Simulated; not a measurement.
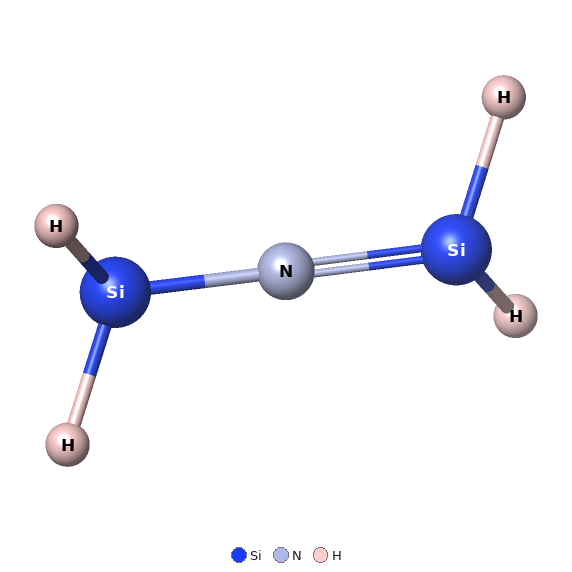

State: charge −1, singlet. The computed structure is the end point of a PBE0-D4/def2-TZVPD optimisation. No frequency run is at hand to confirm it as a minimum. Level of theory: RKS B3LYP-D4/def2-TZVPPD.

Q: What is the dispersion correction?

A: −31.4 kJ/mol.

The B3LYP-D4/def2-TZVPPD run behind this (7 atoms in its input) took 3.4 s of wall time on 2 threads of Arm Neoverse V2. The host was shared with other jobs. The program was a development build.
